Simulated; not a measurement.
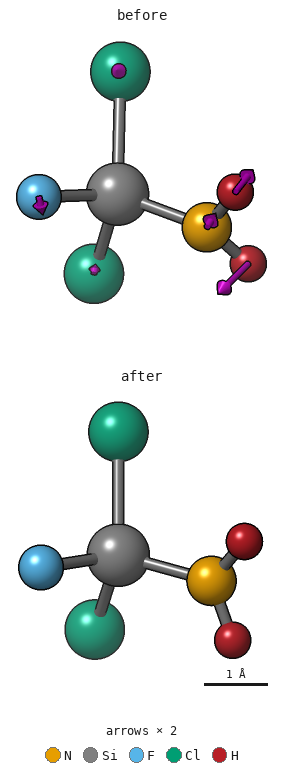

The structure of SiNH₂Cl₂F before (top) and after (bottom) a relaxation, at one scale. The purple arrows give the displacements, magnified 2 times.

A ball-and-stick model, seen at a tilt.

The start comes from PBE-D4/def2-SVP.

Theory: RKS PBE0-D4/def2-TZVP.

The input:
```yaml
crystal:
  periodic: [false, false, false]
  atoms:
    - {symbol: N, position_ang: [-1.045475, 0.065774, 0.383840]}
    - {symbol: Si, position_ang: [0.591019, -0.097717, -0.062562]}
    - {symbol: F, position_ang: [1.388737, -1.003907, 1.024574]}
    - {symbol: Cl, position_ang: [0.911314, -1.050422, -1.866536]}
    - {symbol: Cl, position_ang: [1.421193, 1.781355, -0.111280]}
    - {symbol: H, position_ang: [-1.690922, -0.725372, 0.339299]}
    - {symbol: H, position_ang: [-1.514668, 0.962290, 0.246866]}
basis:
  gaussian: {orbitals: def2-TZVP}
hamiltonian: {xc: pbe0, dispersion: d4}
relax: {f_tol: 0.005, max_steps: 150}
```

What changed between the two?

Answer. The largest move after the best rigid fit is that of H7, 0.53 Å. By element the largest moves are H 0.53 Å, N 0.20 Å, F 0.17 Å, Cl 0.17 Å, Si 0.03 Å. Near-neighbour distances that change, for instance: Si2–F3 1.625 → 1.585 Å, Si2–Cl4 2.065 → 2.027 Å, N1–Si2 1.704 → 1.676 Å, Si2–Cl5 2.055 → 2.027 Å. Bond angles that change, for instance: N1–Si2–Cl4 115.0° → 109.3°, N1–Si2–F3 110.5° → 114.8°, F3–Si2–Cl5 109.1° → 105.7°. The energy falls by 8.06 kJ/mol in 22 accepted moves (27 points after the start). Largest force component: 1 eV/Å at the start, 0.00072 eV/Å at the end. The line search rejected the trial steps at points 4, 10, 12, 13, 22 of the run, counted from 0. The forces were under the threshold at step 24 (counted from 0), but the run went on from there.

Cost: the PBE0-D4/def2-TZVP relaxation behind this (7 atoms in its input) needed 43 s on 4 threads (processor not recorded). The program was a development build.
